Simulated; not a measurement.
# Calculations on C3H4F

Part 1: Relaxation

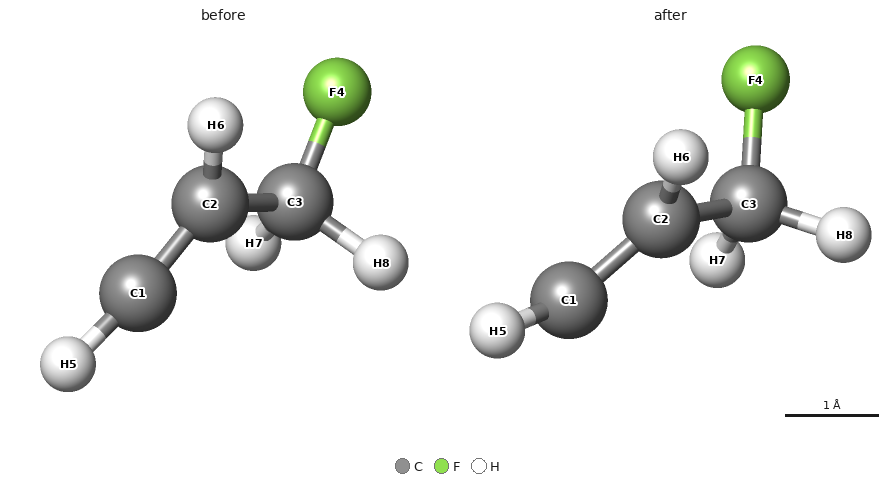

The structure of C₃H₄F (multiplicity 2) (coarse preliminary run) before (left) and after (right) a relaxation, at one scale.

A ball-and-stick model, seen from a free direction.

Method: UKS PBE-D4/def2-SVP.

The input:
```yaml
crystal:
  periodic: [false, false, false]
  atoms:
    - {symbol: C, position_ang: [-0.096300, 1.172600, -0.973700]}
    - {symbol: C, position_ang: [-0.375100, 0.027800, -0.501300]}
    - {symbol: C, position_ang: [0.254300, -0.544500, 0.693100]}
    - {symbol: F, position_ang: [-0.387700, -1.560800, 1.194100]}
    - {symbol: H, position_ang: [0.036700, 2.182700, -1.403300]}
    - {symbol: H, position_ang: [-1.071500, -0.603700, -1.017800]}
    - {symbol: H, position_ang: [0.421100, 0.199800, 1.506000]}
    - {symbol: H, position_ang: [1.310700, -0.931000, 0.447200]}
basis:
  gaussian: {orbitals: def2-SVP}
magnetization: {spin_polarized: true, initial_magnetization: 1}
hamiltonian: {xc: pbe, dispersion: d4}
relax: {f_tol: 0.03, max_steps: 250}
```

### What changed between the two?

H5 moves most after the best rigid fit: 0.45 Å. By element the largest moves are H 0.45 Å, F 0.35 Å, C 0.31 Å. Some distances before and after: C3–F4 1.302 → 1.388 Å, C1–C2 1.269 → 1.321 Å, C2–H6 1.073 → 1.114 Å, C2–C3 1.466 → 1.507 Å. Among the angles between lasting bonds that change: C2–C1–H5 174.2° → 138.7°, H7–C3–H8 104.0° → 108.4°, C2–C3–F4 114.0° → 110.4°. Among other motions, groups turn about C2–C3 by about 35°. The optimiser took 12 steps. The run took about 21 core-seconds on a shared host.

Part 2: Relaxation

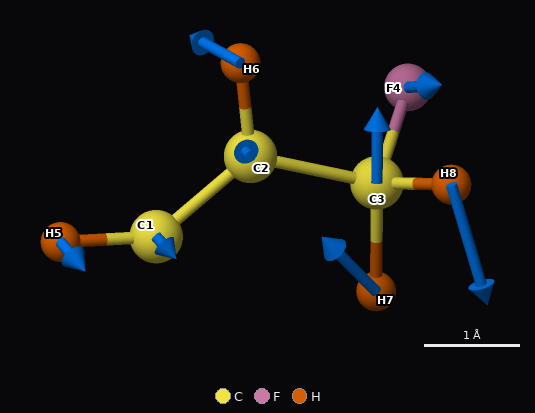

This is a constrained relaxation of C₃H₄F (multiplicity 2). The starting structure is drawn; blue arrows show the displacements, magnified 50 times. The two geometries are superimposed by the best rigid fit.

The picture is a ball-and-stick view, seen at a tilt.

Level of theory: UKS PBE0-D4/def2-TZVP. Set-up: held fixed: the distance between atoms 3 (C) and 7 (H), counting from 1; force threshold 0.005 eV/Å; at most 200 steps.

Which element moves most?

Answer. Hydrogen: up to 0.028 Å, against 0.016 Å for carbon.

What did the optimiser do to the structure, and how much energy did it gain?

Answer. The largest move after the best rigid fit is that of H8, 0.028 Å. Largest moves by element: H 0.028 Å, C 0.016 Å, F 0.011 Å. Near-neighbour distances that change, for instance: C3–F4 1.385 → 1.372 Å, C2–C3 1.494 → 1.489 Å. Bond angles that change, for instance: H7–C3–H8 109.4° → 107.2°. The energy falls by 0.19 kcal/mol in 6 geometry steps. The largest force component goes from 0.3 to 0.0036 eV/Å.

Part 3: Scan

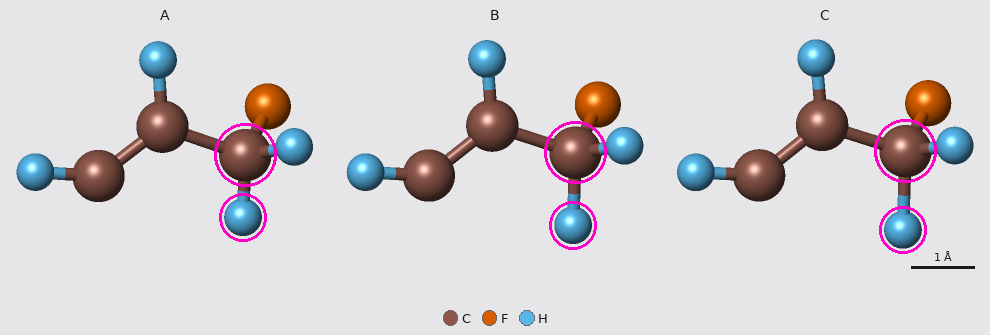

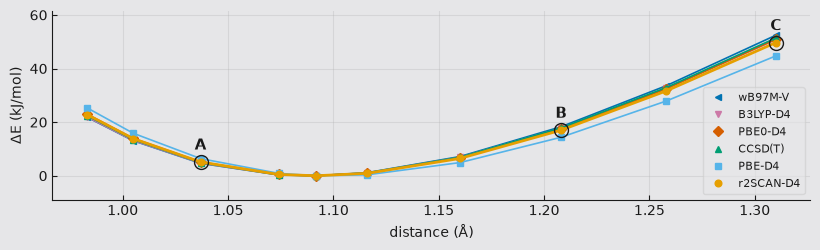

C₃H₄F (multiplicity 2): one C–H bond length is varied, with all other coordinates relaxed. The lettered frames are marked on the plot, at the values of r2SCAN-D4. Style: ball-and-stick. Shown at a tilt. The ringed atoms are those of the scanned coordinate.

Levels of theory: r2SCAN-D4, PBE-D4, CCSD(T), PBE0-D4, B3LYP-D4, wB97M-V (def2-TZVPP), on geometries relaxed under the constraint at PBE0-D4/def2-TZVP. Coupled cluster with a frozen core. Energies are counted from the PBE0-D4/def2-TZVP minimum geometry at the same level.

> Describe the profile.

With r2SCAN-D4: of the computed points the lowest is at the distance 1.092 Å, 0.0 kJ/mol. The curvature at the lowest point is about 33 eV/Å² (5.2 mdyn/Å). The well is steeper on the short side, as for any bond. At 1.310 Å the levels give PBE-D4 44.7 kJ/mol, r2SCAN-D4 49.7 kJ/mol, B3LYP-D4 50.8 kJ/mol, PBE0-D4 50.9 kJ/mol, CCSD(T) 51.4 kJ/mol, wB97M-V 52.4 kJ/mol. Closest to CCSD(T) there is PBE0-D4.

Part 4: Scan

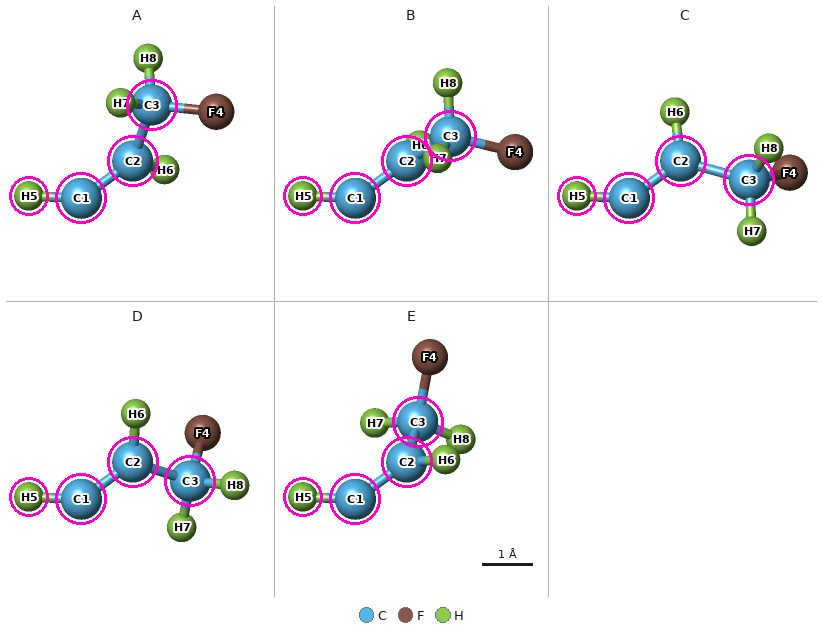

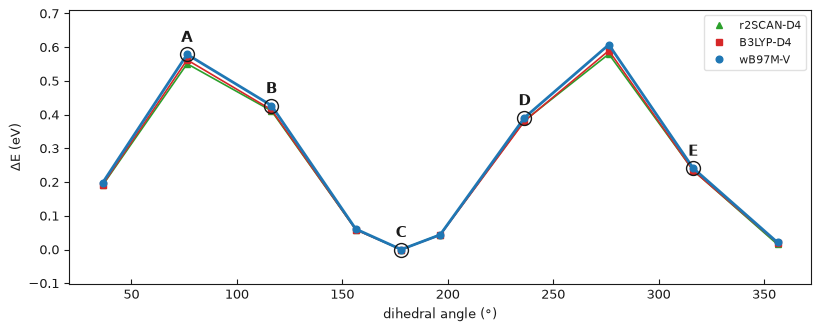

C$_{3}$H$_{4}$F (multiplicity 2): the H5–C1–C2–C3 dihedral angle is varied, with the rest of the molecule carried along rigidly. The lettered frames are marked on the plot, at the values of wB97M-V. A ball-and-stick model, seen at a tilt. The ringed atoms are those of the scanned coordinate.

Single-point energies from the program with wB97M-V, B3LYP-D4, r2SCAN-D4 in the def2-TZVPP basis, on geometries moved rigidly from the minimum at PBE0-D4/def2-TZVP. Energies are counted from the PBE0-D4/def2-TZVP minimum geometry at the same level.

Question: Read off the main features of the energy profile.

Answer: With wB97M-V: of the computed points the lowest is at the dihedral 177.9°, 0.000 eV. Local maxima lie at 76.4° (0.579 eV), 276.4° (0.607 eV). The highest point, at 276.4°, lies 0.607 eV above the lowest and gives an upper estimate of the barrier to rotation, since the rotor is rigid. At 276.4° the levels give r2SCAN-D4 0.580 eV, B3LYP-D4 0.590 eV, wB97M-V 0.607 eV.
